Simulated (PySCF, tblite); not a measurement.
**C5H12GaNO: geometry, infrared bands and NMR shifts**

Wanted: the infrared bands and NMR shifts of C5H12GaNO (`C=CO[C@H](C=C)[GaH2-][NH3+]`), by calculation.

Programs: tblite 0.8.0 and PySCF 2.14.0, with density-fitted response routines of our own. Each step states its level of theory. These are calculated values for one molecule in the gas phase, unless marked as measured. Atoms are numbered from 0 throughout.

## Step 1: The molecule as given

20 atoms, charge 0, multiplicity 1; geometry from: force field or distance geometry start.

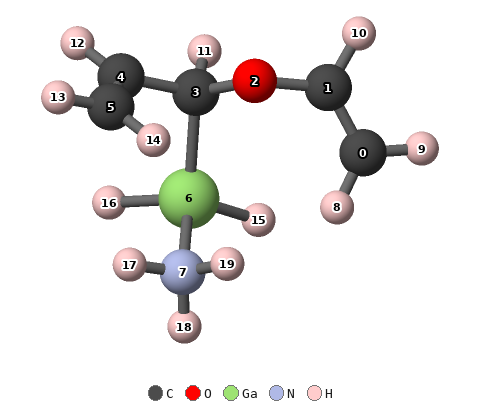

As it starts; carbon dark grey, oxygen red, gallium green, nitrogen light blue, hydrogen pink, atoms numbered.

## Step 2: Geometry optimisation with GFN2-xTB

The job: settings as JSON, then the geometry in Å.

```
{"job": {"kind": "relax", "xc": "GFN2-xTB", "basis": "xTB"}, "charge": 0, "multiplicity": 1}
C      1.999700    -1.575000     0.726200
C      2.154000    -0.263700     0.866700
O      1.133200     0.650400     0.843100
C      0.562200     0.983500    -0.410800
C     -0.461400     2.064800    -0.207000
C     -1.303000     1.904800     0.801200
Ga    -0.421200    -0.523300    -1.277300
N     -1.735100    -1.313100    -0.141700
H      1.058600    -2.060300     0.565100
H      2.908300    -2.169400     0.784600
H      3.157000     0.161500     1.041300
H      1.373000     1.365100    -1.048800
H     -0.509800     2.929300    -0.864000
H     -2.055500     2.653100     0.993100
H     -1.270100     1.055300     1.477900
H      0.557100    -1.668100    -1.764100
H     -1.228000     0.145400    -2.519800
H     -2.491000    -0.599000    -0.011100
H     -2.147000    -2.151100    -0.614100
H     -1.286000    -1.579600     0.756300
```

Started as:

```sh
OMP_NUM_THREADS=1 python probes_run.py task.json out
```

One launch serves the whole session: the jobs run in the order shown.

Standard output:

```text
step      E/eV     max force
  0    -677.18199    2.506
  1    -677.37853    1.818
  2    -677.49903    0.945
  3    -677.55929    0.699
  4    -677.60655    0.533
  5    -677.63613    0.458
  6    -677.66144    0.430
  7    -677.68257    0.376
  8    -677.69972    0.391
  9    -677.71259    0.342
 10    -677.72726    0.276
 11    -677.74015    0.279
 12    -677.74668    0.220
 13    -677.75177    0.260
 14    -677.75714    0.217
 15    -677.76325    0.259
 16    -677.76881    0.231
 17    -677.77371    0.167
 18    -677.77910    0.220
 19    -677.78528    0.229
 20    -677.79231    0.230
 21    -677.80152    0.221
 22    -677.81490    0.362
 23    -677.83272    0.544
 24    -677.85200    0.523
 25    -677.86665    0.256
 26    -677.87412    0.202
 27    -677.88012    0.183
 28    -677.88737    0.280
 29    -677.89492    0.356
 30    -677.90168    0.165
 31    -677.90791    0.153
 32    -677.91196    0.228
 33    -677.92120    0.300
 34    -677.92723    0.208
 35    -677.93241    0.173
 36    -677.93722    0.189
 37    -677.94375    0.237
 38    -677.95019    0.243
 39    -677.95490    0.148
 40    -677.95839    0.167
 41    -677.96247    0.214
 42    -677.96896    0.297
 43    -677.97829    0.342
 44    -677.98852    0.245
 45    -677.99690    0.192
 46    -678.00169    0.273
 47    -678.00637    0.208
 48    -678.01017    0.153
 49    -678.01463    0.148
 50    -678.01718    0.157
 51    -678.02144    0.136
 52    -678.02476    0.144
 53    -678.02764    0.118
 54    -678.03071    0.125
 55    -678.03466    0.132
 56    -678.03943    0.135
 57    -678.04450    0.191
 58    -678.04980    0.207
 59    -678.05565    0.218
 60    -678.06152    0.194
 61    -678.06671    0.182
 62    -678.07164    0.264
 63    -678.07693    0.190
 64    -678.08239    0.142
 65    -678.08602    0.206
 66    -678.09153    0.200
 67    -678.09947    0.167
 68    -678.10639    0.192
 69    -678.11301    0.295
 70    -678.12116    0.240
 71    -678.12822    0.187
 72    -678.14137    0.282
 73    -678.15113    0.289
 74    -678.16816    0.347
 75    -678.17696    0.257
 76    -678.18441    0.395
 77    -678.19105    0.213
 78    -678.20319    0.257
 79    -678.21368    0.297
 80    -678.22084    0.187
 81    -678.22443    0.164
 82    -678.22754    0.133
 83    -678.23033    0.150
 84    -678.23344    0.193
 85    -678.23643    0.135
 86    -678.24117    0.164
 87    -678.24578    0.195
 88    -678.25193    0.202
 89    -678.25847    0.229
 90    -678.26401    0.187
 91    -678.26832    0.140
 92    -678.27159    0.218
 93    -678.27379    0.157
 94    -678.27635    0.139
 95    -678.28153    0.168
 96    -678.28576    0.152
 97    -678.28875    0.117
 98    -678.29081    0.111
 99    -678.29326    0.112
100    -678.29634    0.165
101    -678.29941    0.137
102    -678.30177    0.146
103    -678.30361    0.087
104    -678.30559    0.103
105    -678.30785    0.106
106    -678.30991    0.088
107    -678.31174    0.128
108    -678.31368    0.128
109    -678.31631    0.173
110    -678.31945    0.119
111    -678.32216    0.130
112    -678.32359    0.091
113    -678.32466    0.101
114    -678.32583    0.104
115    -678.32746    0.118
116    -678.32920    0.143
117    -678.33087    0.085
118    -678.33238    0.097
119    -678.33385    0.115
120    -678.33581    0.130
121    -678.33805    0.126
122    -678.34001    0.101
123    -678.34119    0.088
124    -678.34196    0.063
125    -678.34259    0.061
126    -678.34331    0.064
127    -678.34377    0.049
128    -678.34409    0.040
129    -678.34437    0.034
130    -678.34475    0.038
131    -678.34517    0.039
132    -678.34552    0.036
133    -678.34576    0.030
134    -678.34597    0.027
135    -678.34622    0.033
136    -678.34649    0.035
137    -678.34674    0.038
138    -678.34696    0.036
139    -678.34718    0.038
140    -678.34742    0.040
141    -678.34770    0.035
142    -678.34797    0.037
143    -678.34821    0.029
144    -678.34845    0.038
145    -678.34873    0.038
146    -678.34906    0.036
147    -678.34943    0.046
148    -678.34977    0.044
149    -678.35005    0.034
150    -678.35026    0.034
151    -678.35045    0.029
152    -678.35062    0.031
153    -678.35077    0.030
154    -678.35089    0.025
155    -678.35098    0.019
156    -678.35103    0.020
157    -678.35108    0.018
158    -678.35116    0.024
159    -678.35127    0.027
160    -678.35140    0.035
161    -678.35155    0.039
162    -678.35171    0.031
163    -678.35189    0.029
164    -678.35211    0.035
165    -678.35235    0.034
166    -678.35258    0.034
167    -678.35277    0.034
168    -678.35292    0.051
169    -678.35314    0.040
170    -678.35344    0.032
171    -678.35420    0.062
172    -678.35462    0.083
173    -678.35530    0.057
174    -678.35431    0.207
175    -678.35583    0.034
176    -678.35600    0.029
177    -678.35629    0.043
178    -678.35639    0.046
179    -678.35656    0.037
180    -678.35671    0.024
181    -678.35683    0.035
182    -678.35693    0.022
183    -678.35704    0.025
184    -678.35712    0.019
185    -678.35719    0.018
186    -678.35725    0.016
187    -678.35729    0.014
188    -678.35732    0.010
```

The steps of the relaxation: (not every step is listed)

```
step  energy from step 0 (eV)  largest force (eV/Å)
   0                   0.0000                2.5065
   1                  -0.1965                1.8179
   2                  -0.3170                0.9451
   3                  -0.3773                0.6995
   4                  -0.4246                0.5328
   5                  -0.4541                0.4578
   6                  -0.4794                0.4300
   7                  -0.5006                0.3760
   8                  -0.5177                0.3909
  25                  -0.6847                0.2561
  42                  -0.7870                0.2974
  59                  -0.8737                0.2176
  76                  -1.0024                0.3952
  93                  -1.0918                0.1567
 110                  -1.1375                0.1190
 127                  -1.1618                0.0487
 144                  -1.1665                0.0383
 161                  -1.1696                0.0388
 178                  -1.1744                0.0455
 183                  -1.1750                0.0246
 184                  -1.1751                0.0193
 185                  -1.1752                0.0180
 186                  -1.1753                0.0163
 187                  -1.1753                0.0142
 188                  -1.1753                0.0100
```

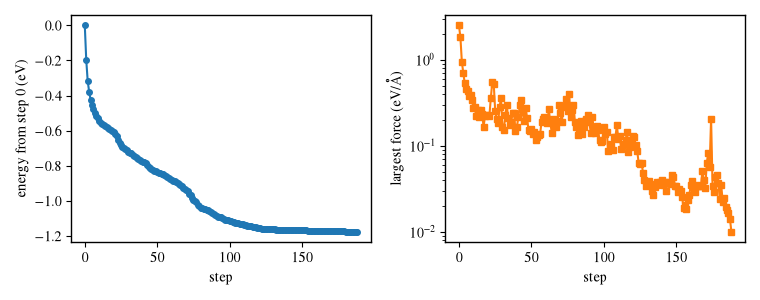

Energy and largest force along the relaxation.

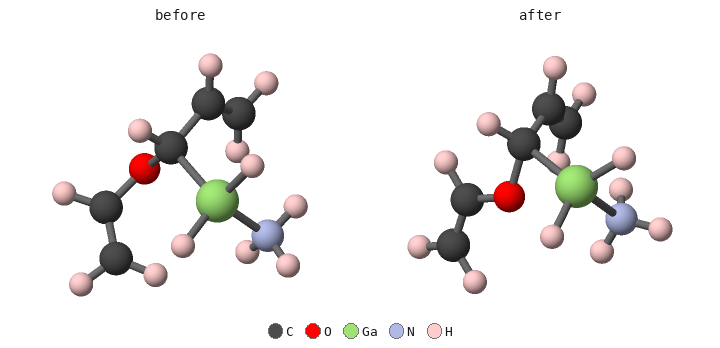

The geometry before (left) and after (right).

Close pairs (by a distance rule), those that changed most:

```
   bond  before (Å)  after (Å)  change (Å)
 Ga6–N7       1.908      2.131      +0.223
Ga6–H16       1.625      1.566      -0.060
 C3–Ga6       1.997      2.053      +0.056
Ga6–H15       1.583      1.542      -0.041
  C3–C4       1.503      1.474      -0.029
 N7–H18       1.046      1.018      -0.029
  O2–C3       1.417      1.443      +0.026
 N7–H17       1.048      1.025      -0.023
```

The end geometry stands in the next job.

## Step 3: Infrared spectrum with GFN2-xTB

The job: settings as JSON, then the geometry in Å.

```
{"job": {"kind": "ir", "xc": "GFN2-xTB", "basis": "xTB"}, "charge": 0, "multiplicity": 1}
C      2.178260    -1.283445     1.524776
C      1.830837    -0.261375     0.760259
O      0.873579    -0.360854    -0.196513
C      0.492672     0.845871    -0.890719
C     -0.265768     1.804477    -0.067324
C     -0.773724     1.586176     1.141998
Ga    -0.638332    -0.430103    -2.034800
N     -1.865956    -1.099780    -0.427171
H      1.713257    -2.247786     1.415734
H      2.952278    -1.185414     2.261217
H      2.295675     0.714901     0.851934
H      1.380403     1.335858    -1.311742
H     -0.435612     2.754954    -0.561079
H     -1.341908     2.340674     1.659341
H     -0.588194     0.674499     1.691593
H      0.093532    -1.716790    -2.465913
H     -1.776294     0.089159    -2.976529
H     -1.958742    -0.285855     0.188910
H     -2.795994    -1.440214    -0.662391
H     -1.375116    -1.824275     0.095382
```

Standard output:

```text
mode    cm-1     km/mol
  1      57.4     10.86
  2      72.5      2.01
  3      93.5      4.07
  4     109.8      5.08
  5     127.9      1.00
  6     132.6      3.60
  7     145.9      6.88
  8     213.3      1.33
  9     255.9      3.72
 10     283.3      5.60
 11     301.2     41.33
 12     325.8      5.40
 13     426.1     47.50
 14     433.7     40.70
 15     443.3     28.66
 16     505.8     19.11
 17     523.5    151.79
 18     576.8    286.52
 19     610.8     30.55
 20     669.0      6.87
 21     680.9     41.58
 22     723.7    397.77
 23     818.3     21.57
 24     847.6     12.89
 25     863.8     35.77
 26     957.8     45.73
 27     992.9     15.03
 28    1004.0     17.27
 29    1010.6     55.80
 30    1030.9     53.90
 31    1109.2     52.19
 32    1167.1    187.34
 33    1216.2    221.96
 34    1266.5     16.13
 35    1282.6     10.28
 36    1298.6      3.63
 37    1383.6     22.06
 38    1419.9     12.13
 39    1464.3     28.72
 40    1479.5     54.93
 41    1647.8    410.26
 42    1669.8     56.50
 43    1696.0    164.97
 44    1753.9    466.17
 45    2856.2     54.95
 46    3020.1     38.03
 47    3031.9     31.83
 48    3069.5     44.10
 49    3113.7     49.34
 50    3119.5     16.15
 51    3164.4     32.66
 52    3235.1     49.39
 53    3353.2     25.05
 54    3375.6     15.38
```

Which atoms move in the most intense modes:

```
cm⁻¹  km/mol                                  atoms
 524   151.8  H19 26 %, H15 25 %, H17 20 %, N7 12 %
 577   286.5                     H16 54 %, H15 21 %
 724   397.8                     H15 52 %, H16 40 %
1167   187.3              C1 41 %, O2 31 %, H8 10 %
1216   222.0  H17 31 %, H19 27 %, H18 26 %, N7 15 %
1648   410.3                               H16 96 %
1696   165.0                       C1 51 %, C0 41 %
1754   466.2                               H15 96 %
```

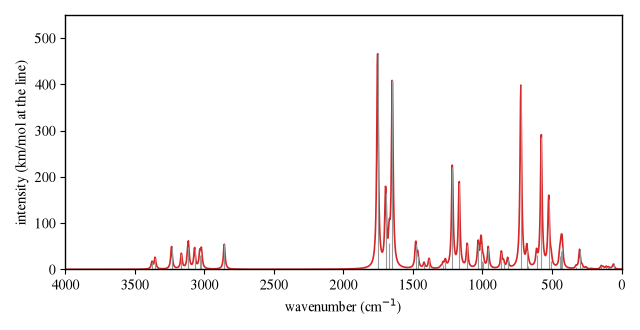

The infrared spectrum from these modes, unscaled. Lines are broadened to a width of 14 cm⁻¹ (Lorentzian).

## Step 4: Shielding tensors: PBE0/pcSseg-1

Settings changed since step 3:

```diff
@@ -1,2 +1,2 @@
-{"job": {"kind": "ir", "xc": "GFN2-xTB", "basis": "xTB"}, "charge": 0, "multiplicity": 1}
+{"job": {"kind": "nmr", "xc": "PBE0", "basis": "pcSseg-1"}, "charge": 0, "multiplicity": 1}
 C      2.178260    -1.283445     1.524776
```

Method: GIAO PBE0/pcSseg-1 NMR shielding, non-relativistic, gas phase.

Standard output:

```text
coarse grid: 73280 points
cycle   1  E = -2251.5143277660  dE =  3.021e-01  |g| = 1.069e+00  |ddm| = 4.015e+00
cycle   2  E = -2251.4527538974  dE =  6.157e-02  |g| = 1.244e+00  |ddm| = 1.254e+00
cycle   3  E = -2251.6371109644  dE = -1.844e-01  |g| = 1.554e-01  |ddm| = 7.977e-01
cycle   4  E = -2251.6405837955  dE = -3.473e-03  |g| = 7.482e-02  |ddm| = 1.509e-01
cycle   5  E = -2251.6415406334  dE = -9.568e-04  |g| = 1.528e-02  |ddm| = 5.998e-02
cycle   6  E = -2251.6415898798  dE = -4.925e-05  |g| = 4.693e-03  |ddm| = 1.643e-02
cycle   7  E = -2251.6415950697  dE = -5.190e-06  |g| = 1.428e-03  |ddm| = 5.038e-03
final grid: 156000 points
cycle   8  E = -2251.6417283652  dE =  6.218e-07  |g| = 2.324e-03  |ddm| = 3.970e-03
cycle   9  E = -2251.6417255683  dE =  2.797e-06  |g| = 4.063e-03  |ddm| = 5.103e-03
cycle  10  E = -2251.6417296682  dE = -4.100e-06  |g| = 2.753e-04  |ddm| = 3.370e-03
cycle  11  E = -2251.6417296827  dE = -1.454e-08  |g| = 3.866e-05  |ddm| = 2.473e-04
cycle  12  E = -2251.6417296830  dE = -2.551e-10  |g| = 8.967e-06  |ddm| = 3.982e-05
converged SCF energy = -2251.6417296830

GIAO shielding tensors (ppm)
atom      isotropic    diamagn.    paramagn.     s11        s22        s33       span
  0 C       94.706     255.972    -161.266     -4.885    124.615    164.390    169.275
  1 C       21.309     254.023    -232.714    -79.640     58.170     85.397    165.038
  2 O      202.074     404.763    -202.689     88.478    251.519    266.225    177.748
  3 C      103.003     252.958    -149.954     73.703     91.259    144.049     70.346
  4 C       31.227     257.345    -226.118    -90.850     35.927    148.603    239.452
  5 C       82.922     258.624    -175.702    -15.201     87.887    176.081    191.283
  6 Ga    1525.087    2636.368   -1111.281   1434.339   1487.310   1653.611    219.271
  7 N      243.108     319.091     -75.983    219.528    245.306    264.490     44.963
  8 H       27.207      33.158      -5.951     24.530     25.309     31.783      7.253
  9 H       27.508      29.131      -1.623     25.129     26.138     31.257      6.129
 10 H       25.492      31.692      -6.200     23.253     23.757     29.466      6.213
 11 H       26.944      32.173      -5.230     23.855     26.382     30.595      6.740
 12 H       25.050      31.128      -6.078     23.263     25.027     26.860      3.597
 13 H       26.755      30.238      -3.483     24.296     25.605     30.366      6.070
 14 H       26.930      35.469      -8.539     23.527     26.394     30.870      7.343
 15 H       27.420      29.579      -2.159     21.498     22.557     38.204     16.705
 16 H       27.337      28.340      -1.003     20.827     22.121     39.063     18.235
 17 H       28.552      33.062      -4.510     20.453     25.533     39.670     19.218
 18 H       30.027      29.366       0.661     23.249     24.358     42.474     19.225
 19 H       29.606      33.125      -3.519     22.645     26.287     39.887     17.242
```

It took 73 s on 1 thread of Arm Neoverse V1, shared host; peak memory 0.98 GiB.

The references, computed at this level on geometries of the same kind, shield at (ppm): ¹H TMS 31.72, ¹³C TMS 186.9, ¹⁵N NH3 267.7, ¹⁷O H2O 336.1. Their shielding less the atom's gives the shift. The references are single molecules in the gas phase, so shifts against H2O, NH3, PH3, H3PO4 or CFCl3 are not on the usual liquid scales and can be off by tens of ppm. Atoms listed in one row are averaged.

```
        atoms                                                  environment  σ (ppm)  δ (ppm)
           C1                                 alkene carbon bearing oxygen     21.3    165.6
           C4                                                    alkene CH     31.2    155.7
           C5                                         terminal =CH2 carbon     82.9    104.0
           C0                β carbon of an enol-ether or enamine type C=C     94.7     92.2
           C3                            allylic sp3 CH bonded to Ga and O    103.0     83.9
          H12                                     hydrogen on an alkene CH    25.05     6.67
          H10                  hydrogen on an alkene carbon bearing oxygen    25.49     6.22
          H13                           hydrogen on a terminal =CH2 carbon    26.76     4.96
          H14                           hydrogen on a terminal =CH2 carbon    26.93     4.79
          H11             hydrogen on an allylic sp3 CH bonded to Ga and O    26.94     4.77
           H8  hydrogen on a β carbon of an enol-ether or enamine type C=C    27.21     4.51
          H16                              hydrogen on a Ga bonded to C, N    27.34     4.38
          H15                              hydrogen on a Ga bonded to C, N    27.42     4.30
           H9  hydrogen on a β carbon of an enol-ether or enamine type C=C    27.51     4.21
H17, H18, H19               hydrogen on a donor nitrogen of a Lewis adduct    29.40     2.32
           O2                                                 ether oxygen    202.1    134.0
          Ga6                                       Ga bonded to C, N, 2 H     1525        –
           N7                             donor nitrogen of a Lewis adduct    243.1     24.6
```

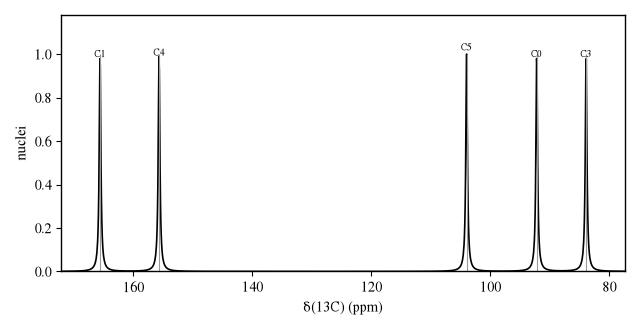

¹³C lines at the computed shifts, without couplings. Lines are broadened to a width of 0.33 ppm (Lorentzian).

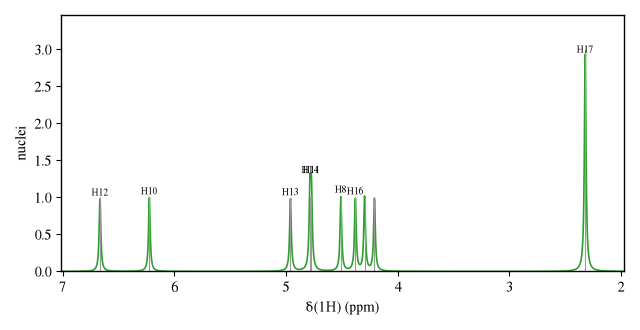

¹H lines at the computed shifts, without couplings. Lines are broadened to a width of 0.02 ppm (Lorentzian).

The run also stored atomic charges by several schemes (e):

```
atoms  Mulliken    IAO  Hirshfeld  ESP fit
   C0     -0.23  -0.40      -0.15    -0.64
   C1      0.09   0.06       0.03     0.05
   O2     -0.52  -0.33      -0.09    -0.09
   C3     -0.26  -0.21      -0.07    -0.39
   C4     -0.17  -0.13      -0.05     0.02
   C5     -0.24  -0.39      -0.13    -0.57
  Ga6      0.64   0.45       0.28     0.56
   N7     -0.50  -0.58      -0.17    -0.57
```

IAO charges:

C0 -0.40; C1 0.06; O2 -0.33; C3 -0.21; C4 -0.13; C5 -0.39; Ga6 0.45; N7 -0.58; H8 0.15; H9 0.16; H10 0.14; H11 0.14; H12 0.16; H13 0.15; H14 0.14; H15 -0.16; H16 -0.19; H17 0.28; H18 0.28; H19 0.29

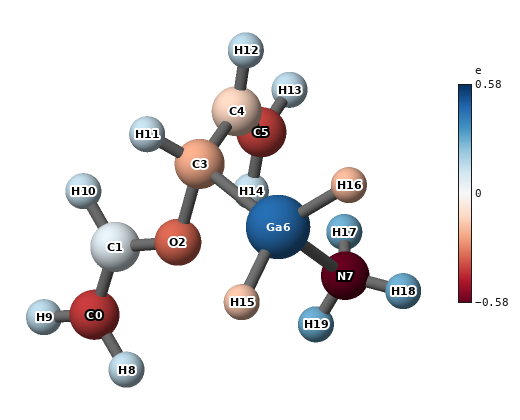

IAO charges, as colours on the atoms.

Mayer bond orders: C0–C1 1.94, C1–O2 0.98, O2–C3 0.79, C3–C4 1.08, C4–C5 1.89, C3–Ga6 0.58, Ga6–N7 0.34.

Orbitals, density, ELF and potential are computed afterwards from the orbital file.

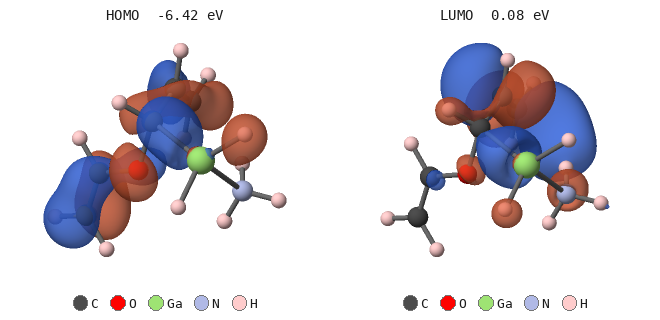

PBE0/pcSseg-1 orbitals near the gap, drawn at the value that encloses 70 % of each; the two colours are the two signs.

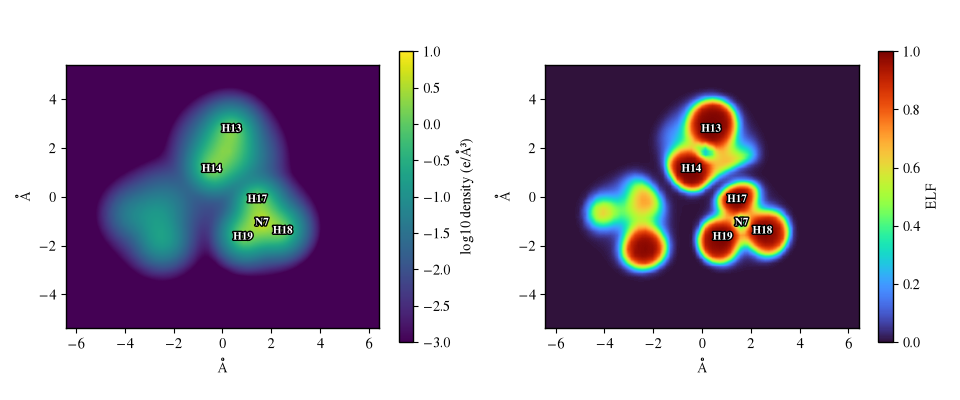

Density (left) and ELF (right) in a plane through or near 6 of the atoms.

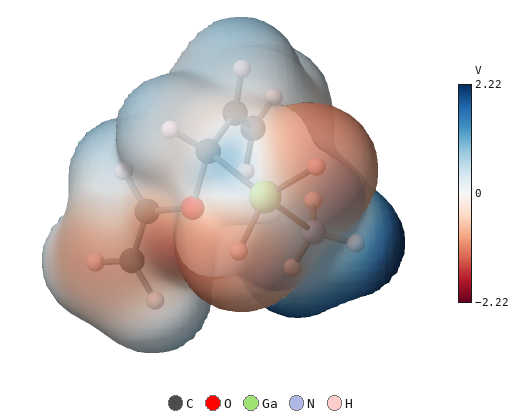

The potential that a unit positive charge feels on the 0.002 e/bohr³ surface, from -1.19 to 2.22 V.

## Step 5: Results

| quantity | value |
| --- | --- |
| strongest single infrared mode (GFN2-xTB) | 1754 cm⁻¹, 466 km/mol |
| zero-point energy (GFN2-xTB) | 95.0 kcal/mol |
| ¹³C shifts against TMS (PBE0/pcSseg-1) | 165.6, 155.7, 104.0, 92.2, 83.9 ppm |
| ¹H shifts against TMS (PBE0/pcSseg-1, means over atoms taken as alike) | 6.67, 6.22, 4.96, 4.79, 4.77, 4.51, 4.38, 4.30, 4.21, 2.32 ppm |
| ¹⁷O shifts against H2O (PBE0/pcSseg-1) | 134.0 ppm |
| ¹⁵N shifts against NH3 (PBE0/pcSseg-1) | 24.6 ppm |
| shieldings of Ga (PBE0/pcSseg-1) | Ga6 1525.1 ppm |
| surface potential, least and greatest | -1.19 V and 2.22 V |

What this shows: The optimisation took 188 steps and gained 1.175 eV; among the close pairs (by a distance rule), Ga6–N7 changed most, from 1.908 to 2.131 Å. No mode is imaginary among the 54: a minimum at this level. The strongest single mode, at 1754 cm⁻¹, moves mainly H15. Unscaled tight-binding wavenumbers are off by several per cent, some by more. Its intensities can rank the bands wrongly. At PBE0/pcSseg-1: The largest span, 239 ppm, is at C4, where the paramagnetic term is -226 ppm. Spin-orbit coupling is left out, which matters for shieldings and couplings at and beside the heavy atoms.
